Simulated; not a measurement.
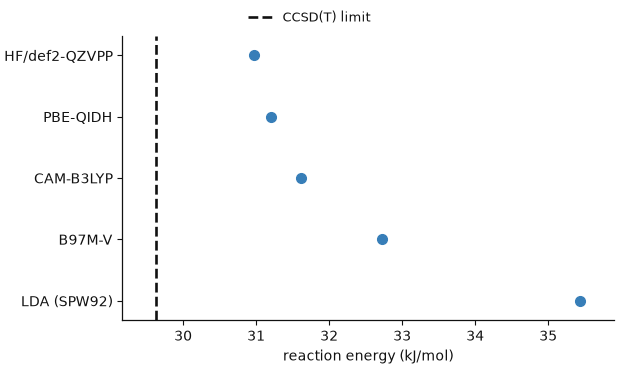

Electronic reaction energy of C₂H₇FSi (CC(F)[SiH3]) + InHSF₂ ([F][In]([F])[SH]) → CH₃F₂InS (C[S][In]([F])[F]) + CH₅FSi (FC[SiH3]) (SMILES in brackets) at several levels (functionals in def2-TZVPP unless a basis is named), isolated molecules at PBE0-D4 triple-zeta geometries, minima by their frequencies, no zero-point or thermal terms. The line is frozen-core CCSD(T) at the basis limit (MP2 extrapolated from triple and quadruple zeta, plus CCSD(T) less MP2 in a smaller set). PBE-QIDH holds a correlation term that converges slowly with the basis, so part of the distance to the limit is basis error. No dispersion term is added to PBE-QIDH and CAM-B3LYP. Core potentials past Kr.

### Which level comes closest to the line (CCSD(T) limit), and which misses most?

Closest HF/def2-QZVPP (31.0 kJ/mol), against 29.6 kJ/mol; farthest LDA (SPW92) (35.4 kJ/mol).

### Give the values.

| level | kJ/mol | less CCSD(T) limit |
| --- | --- | --- |
| HF/def2-QZVPP | 31.0 | 1.3 |
| PBE-QIDH | 31.2 | 1.6 |
| CAM-B3LYP | 31.6 | 2.0 |
| B97M-V | 32.7 | 3.1 |
| LDA (SPW92) | 35.4 | 5.8 |
| CCSD(T) limit | 29.6 | 0.0 |

Known limits of this run: outer-core shells are correlated without core-valence functions, which makes the correlated values less sure; spin-orbit coupling is left out, and with In it can shift these values; one conformer of each flexible molecule.
